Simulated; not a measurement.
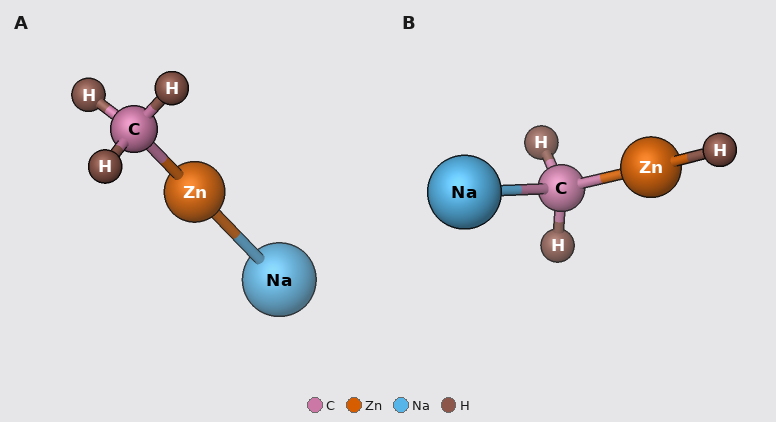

2 stationary structures of one formula. Geometries: PBE-D4/def2-SVP. Electronic energies: PBE-D4/def2-SVP, without zero-point energy. No frequency run is at hand to confirm each as a minimum.

### Which is lowest in energy, and by how much?

A is lowest; B lies 23.0 kcal/mol above it (Cs).

Run times: of two timed runs behind this (inputs of 6 atoms), the shorter needed 15 s of wall time and the longer 31 s, on 2 threads of Arm Neoverse V1. The hosts were shared, so the times are rough. The program was a development build.
